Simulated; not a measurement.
# Gap series from V(100) / 4.75 Å vacuum / V(100), part 2 of 2

Aim: how fast does the conductance fall with the vacuum gap, starting from V(100) / 4.75 Å vacuum / V(100)?

unnamed code; plane-wave DFT, PBEsol, PAW files; density and current solved under bias between two reservoirs (Landauer), atoms on ideal sites; PAW set soft_1.

So far, I/V at the lowest positive bias, per cell (G₀): step 2 (gap of 4.75 Å) 0.140.

## Step 3: The sweep at 6.5 Å, gap width 6.5 A, plane to plane

The electrodes are moved to 6.5 Å; the physical settings stay.

6

The cell differs from the one that the last finished run ended in (c 64.140 → 65.890 Å).

Contents of input.yaml:

```yaml
crystal:
  lattice:
    - [3.026, 0.0, 0.0]
    - [0.0, 3.026, 0.0]
    - [0.0, 0.0, 65.89]
  atoms:
    - { symbol: V, position: [0.0, 0.0, 0.1062376688] }
    - { symbol: V, position: [0.5, 0.5, 0.1292001821] }
    - { symbol: V, position: [0.0, 0.0, 0.1521626954] }
    - { symbol: V, position: [0.5, 0.5, 0.1751252087] }
    - { symbol: V, position: [0.0, 0.0, 0.198087722] }
    - { symbol: V, position: [0.5, 0.5, 0.2210502352] }
    - { symbol: V, position: [0.0, 0.0, 0.2440127485] }
    - { symbol: V, position: [0.5, 0.5, 0.2669752618] }
    - { symbol: V, position: [0.0, 0.0, 0.2899377751] }
    - { symbol: V, position: [0.5, 0.5, 0.3129002884] }
    - { symbol: V, position: [0.0, 0.0, 0.3358628016] }
    - { symbol: V, position: [0.5, 0.5, 0.3588253149] }
    - { symbol: V, position: [0.0, 0.0, 0.3817878282] }
    - { symbol: V, position: [0.5, 0.5, 0.4047503415] }
    - { symbol: V, position: [0.0, 0.0, 0.4277128548] }
    - { symbol: V, position: [0.5, 0.5, 0.450675368] }
    - { symbol: V, position: [0.5, 0.5, 0.549324632] }
    - { symbol: V, position: [0.0, 0.0, 0.5722871452] }
    - { symbol: V, position: [0.5, 0.5, 0.5952496585] }
    - { symbol: V, position: [0.0, 0.0, 0.6182121718] }
    - { symbol: V, position: [0.5, 0.5, 0.6411746851] }
    - { symbol: V, position: [0.0, 0.0, 0.6641371984] }
    - { symbol: V, position: [0.5, 0.5, 0.6870997116] }
    - { symbol: V, position: [0.0, 0.0, 0.7100622249] }
    - { symbol: V, position: [0.5, 0.5, 0.7330247382] }
    - { symbol: V, position: [0.0, 0.0, 0.7559872515] }
    - { symbol: V, position: [0.5, 0.5, 0.7789497648] }
    - { symbol: V, position: [0.0, 0.0, 0.801912278] }
    - { symbol: V, position: [0.5, 0.5, 0.8248747913] }
    - { symbol: V, position: [0.0, 0.0, 0.8478373046] }
    - { symbol: V, position: [0.5, 0.5, 0.8707998179] }
    - { symbol: V, position: [0.0, 0.0, 0.8937623312] }
kpoints:
  mp_grid: { grid: [6, 6, 1] }
hamiltonian:
  xc: pbesol
  pseudopotentials: { kind: paw, paw: { folder: soft_1 }, xc_functional: pbe }
scf:
  occupations: { method: fermi_dirac, width: 0.1 }
  max_iter: 80
output:
  current_voltage:
    leads: [[7, 9], [23, 25]]
    bias: [0.6]
    kmesh: [18, 18]
    de: 0.036
    electrode_ends: [15, 16]
  write_potential: true
  write_density: true
  volumetric_format: npy
```

Run with:

```
$ dft run input.yaml --threads 4 --pin off --max-ram 15360MiB --backend cpu --events-out ev --progress --plain --runs-dir out
```

Numbers of over 12 decimals in the logs are rounded to 6 here.

What it wrote:

```text
[...]
Crystal: 32 atoms, lattice volume = 603.333 Å³
Basis set: ecut = 420 eV, 11613 PW (Γ)
Bands: 250, of which v1, the nominal top of the filled ones, is band 208 counted from 1 (207 counted from 0)
Symmetry: 16 space group operations
[...]
k-points: 10 of 36
[...]
k-point 2: bands = [... 204 lower, 10.8752, 10.8756, 10.9886, 10.9901, 11.0177, 11.0177, 11.0192, 11.0192, ... 38 higher]
  k-point 9: bands = [... 204 lower, 10.6907, 10.6907, 10.6911, 10.6911, 11.1184, 11.1184, 11.1188, 11.1188, ... 38 higher]
--- Current–voltage curve ---
[...]
electrodes : end at 29.69 and 36.20 Å
  density    : 498 bands, filled at a thermal energy of 1.000e-1 eV; current at 300 K
[...]
At 0 V the conductance is 3.0710e-6 S, 3.3539e13 S/m².
[key lines of the parts left out:]
SCF converged after 17 iterations
Free energy (F): -92322.217067 eV
Fermi energy:    10.792960 eV
```

Wall time 7.7 min (4 threads of Intel Xeon 6975P-C (Granite Rapids), shared host); peak memory 8.3 GiB; 28 min of CPU time.

Numbers from this step:

- free energy: -92322.2171 eV
- energy at zero smearing: -92321.3072 eV
- Fermi energy: 10.79 eV
- conductance at 0 V: 3.35e13 S/m²
- conductance at 0 V per cell: 0.03964 G₀
- current at 0.6 V: 9.31e-7 A
- voltage drop at 0.6 V: 0.5949 V
- I/V at the lowest positive bias, per cell: 0.02002 G₀

Cell area 9.157 Å². Table of current through one cell, I by bias:

```csv
bias (V),"current through one cell, I (μA)"
0.000,0
0.600,0.931
```

I/V at 0.6 V is 0.02002 G0 per cell, against 0.1402 at 4.75 Å. The conductance at 0 V is 2.0 times that: the 0 V transmission averaged over ±0.3 eV is 0.044; the step from there to 0.020 is the change of the transmission under bias.

## Step 4: Gap of 3.25 Å, plane to plane

The gap changes to 3.25 Å.

.

The cell differs from the one that the last finished run ended in (c 65.890 → 62.640 Å).

Contents of input.yaml:

```yaml
crystal:
  lattice:
    - [3.026, 0.0, 0.0]
    - [0.0, 3.026, 0.0]
    - [0.0, 0.0, 62.64]
  atoms:
    - { symbol: V, position: [0.0, 0.0, 0.1117496807] }
    - { symbol: V, position: [0.5, 0.5, 0.135903576] }
    - { symbol: V, position: [0.0, 0.0, 0.1600574713] }
    - { symbol: V, position: [0.5, 0.5, 0.1842113665] }
    - { symbol: V, position: [0.0, 0.0, 0.2083652618] }
    - { symbol: V, position: [0.5, 0.5, 0.2325191571] }
    - { symbol: V, position: [0.0, 0.0, 0.2566730524] }
    - { symbol: V, position: [0.5, 0.5, 0.2808269476] }
    - { symbol: V, position: [0.0, 0.0, 0.3049808429] }
    - { symbol: V, position: [0.5, 0.5, 0.3291347382] }
    - { symbol: V, position: [0.0, 0.0, 0.3532886335] }
    - { symbol: V, position: [0.5, 0.5, 0.3774425287] }
    - { symbol: V, position: [0.0, 0.0, 0.401596424] }
    - { symbol: V, position: [0.5, 0.5, 0.4257503193] }
    - { symbol: V, position: [0.0, 0.0, 0.4499042146] }
    - { symbol: V, position: [0.5, 0.5, 0.4740581098] }
    - { symbol: V, position: [0.5, 0.5, 0.5259418902] }
    - { symbol: V, position: [0.0, 0.0, 0.5500957854] }
    - { symbol: V, position: [0.5, 0.5, 0.5742496807] }
    - { symbol: V, position: [0.0, 0.0, 0.598403576] }
    - { symbol: V, position: [0.5, 0.5, 0.6225574713] }
    - { symbol: V, position: [0.0, 0.0, 0.6467113665] }
    - { symbol: V, position: [0.5, 0.5, 0.6708652618] }
    - { symbol: V, position: [0.0, 0.0, 0.6950191571] }
    - { symbol: V, position: [0.5, 0.5, 0.7191730524] }
    - { symbol: V, position: [0.0, 0.0, 0.7433269476] }
    - { symbol: V, position: [0.5, 0.5, 0.7674808429] }
    - { symbol: V, position: [0.0, 0.0, 0.7916347382] }
    - { symbol: V, position: [0.5, 0.5, 0.8157886335] }
    - { symbol: V, position: [0.0, 0.0, 0.8399425287] }
    - { symbol: V, position: [0.5, 0.5, 0.864096424] }
    - { symbol: V, position: [0.0, 0.0, 0.8882503193] }
kpoints:
  mp_grid: { grid: [6, 6, 1] }
hamiltonian:
  xc: pbesol
  pseudopotentials: { kind: paw, paw: { folder: soft_1 }, xc_functional: pbe }
scf:
  occupations: { method: fermi_dirac, width: 0.1 }
  max_iter: 80
output:
  current_voltage:
    leads: [[7, 9], [23, 25]]
    bias: [0.6]
    kmesh: [18, 18]
    de: 0.036
    electrode_ends: [15, 16]
  write_potential: true
  write_density: true
  volumetric_format: npy
```

What it wrote:

```text
[...]
Crystal: 32 atoms, lattice volume = 573.574 Å³
Basis set: ecut = 420 eV, 11033 PW (Γ)
Bands: 250, of which v1, the nominal top of the filled ones, is band 208 counted from 1 (207 counted from 0)
Symmetry: 16 space group operations
[...]
k-points: 10 of 36
[...]
k-point 2: bands = [... 204 lower, 11.6225, 11.7064, 11.7231, 11.7561, 11.7581, 11.7633, 11.7676, 11.7780, ... 38 higher]
  k-point 9: bands = [... 204 lower, 11.4080, 11.4080, 11.4530, 11.4530, 11.8316, 11.8316, 11.8838, 11.8838, ... 38 higher]
--- Current–voltage curve ---
[...]
electrodes : end at 29.69 and 32.95 Å
  density    : 483 bands, filled at a thermal energy of 1.000e-1 eV; current at 300 K
[...]
At 0 V the conductance is 4.3576e-5 S, 4.7589e14 S/m².
[key lines of the parts left out:]
SCF converged after 15 iterations
Free energy (F): -92322.988297 eV
Fermi energy:    11.534520 eV
```

Run time: 6.9 min. Hardware: 4 threads; peak memory 7.8 GiB; 26 min of CPU time.

This step gave:

```yaml
free_energy: -92322.9883 eV
energy_at_zero_smearing: -92322.0667 eV
fermi_energy: 11.53 eV
conductance_at_0_v: 4.76e14 S/m²
conductance_at_0_v_per_cell: 0.5624 G₀
current_at_0p6_v: 1.25e-5 A
voltage_drop_at_0p6_v: 0.5324 V
i_v_at_the_lowest_positive_bias_per_cell: 0.2687 G₀
```

Cell area 9.157 Å². Table of current through one cell, I by bias:

| bias (V) | current through one cell, I (μA) |
| --- | --- |
| 0.000 | 0 |
| 0.600 | 12.5 |

I/V at 0.6 V is 0.2687 G0 per cell, against 0.02002 at 6.5 Å. The conductance at 0 V is 2.1 times that: the 0 V transmission averaged over ±0.3 eV is 0.48; the step from there to 0.27 is the change of the transmission under bias.

By hand for the two widest gaps: β = ln(0.140/0.0200) / (6.5 − 4.75) Å = 1.11 Å⁻¹, and ħ²β²/8m = 0.9525 eV Å² × β² = 1.18 eV.

## Step 5: All levels side by side

Times are for 4 threads of Intel Xeon 6975P-C (Granite Rapids), shared host. The runs compared:

```
no.  gap width (A, plane to plane)  I/V at the lowest positive bias, per cell (G₀)  current at 0.6 V (A)     time  memory (GiB)
  1                           3.25                                          0.2687               1.25e-5  6.9 min           7.8
  2                           4.75                                          0.1402               6.52e-6  7.2 min           8.5
  3                            6.5                                         0.02002               9.31e-7  7.7 min           8.3
```

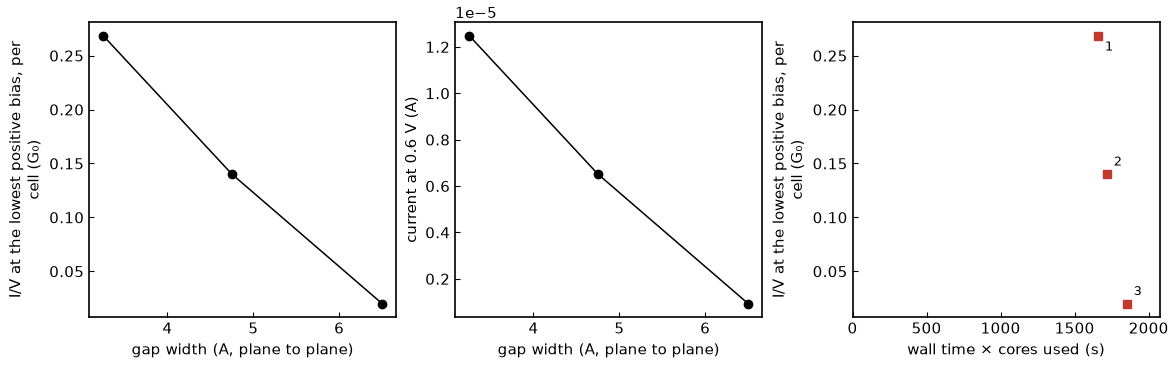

The series as plots; the last panel sets the first result against cost, with the runs numbered as in the table.

The runs together. The transmission per spin at 0 V, zone mean by energy, zero at the Fermi level:

| energy (eV) | 3.25 | 4.75 | 6.5 |
| --- | --- | --- | --- |
| -0.288 | 0.427 | 0.144 | 0.0477 |
| -0.252 | 0.494 | 0.159 | 0.0532 |
| -0.216 | 0.511 | 0.156 | 0.0537 |
| -0.180 | 0.542 | 0.151 | 0.0472 |
| -0.144 | 0.536 | 0.133 | 0.0219 |
| -0.108 | 0.547 | 0.161 | 0.0263 |
| -0.072 | 0.553 | 0.175 | 0.0309 |
| -0.036 | 0.555 | 0.185 | 0.0449 |
| 0.000 | 0.566 | 0.217 | 0.0308 |
| 0.036 | 0.582 | 0.199 | 0.0545 |
| 0.072 | 0.519 | 0.228 | 0.0478 |
| 0.108 | 0.479 | 0.235 | 0.0440 |
| 0.144 | 0.440 | 0.255 | 0.0409 |
| 0.180 | 0.388 | 0.287 | 0.0393 |
| 0.216 | 0.366 | 0.297 | 0.0606 |
| 0.252 | 0.316 | 0.315 | 0.0506 |
| 0.288 | 0.290 | 0.255 | 0.0572 |

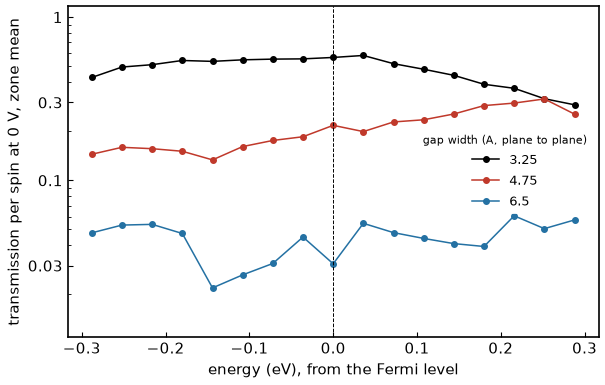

Transmission per spin at 0 V, zone mean, plotted against energy.

## Step 6: Results

```json
{
 "I/V at 0.6 V, gap 3.25 Å": "0.2687 G0 per cell",
 "I/V at 0.6 V, gap 4.75 Å": "0.1402 G0 per cell",
 "I/V at 0.6 V, gap 6.5 Å": "0.02002 G0 per cell",
 "decay constant β over all gaps": "0.808 Å⁻¹",
 "decay constant β between the two widest gaps": "1.11 Å⁻¹",
 "apparent barrier ħ²β²/8m from the widest gaps": "1.18 eV"
}
```

What this shows: Between the two widest gaps the current (at 0.6 V) falls by a factor of 3.0 per ångström (β = 1.1 Å⁻¹), an apparent barrier of 1.2 eV. The gaps are counted from plane to plane of nuclei. Over all gaps β is 0.81 Å⁻¹, lower, since the current saturates towards contact (0.27 G0 per cell at 3.25 Å). That is far under a work function; overlap of the surface potentials can't be assumed to explain it, and resonant states of the two faces may carry the current. The conductance at 0 V is 2.1 times I/V at 3.25 Å, 1.4 times I/V at 4.75 Å and 2.0 times I/V at 6.5 Å. At 6.5 Å the 0 V transmission averaged over ±0.3 eV is 0.044; the step from there to 0.020 is the change of the transmission under bias. The decay is taken from the current. At 0.6 V the share of the bias that falls between the cuts in the two leads rises from 89 % at 3.25 Å to 99.1 % at 6.5 Å. On every other k-point the current at 6.5 Å differs by up to 28 % (at 0.6 V), so the mesh isn't converged.

[Logs are printed without paths, hosts, clocks, repeated set-up lines and the standing remarks that a program may print on its own settings, such as how far it seeks lower states.]

[Hosts, paths, dates, database ids (printed as entryN), source tags and the programs' standing remarks are cut or masked in the printed files.]
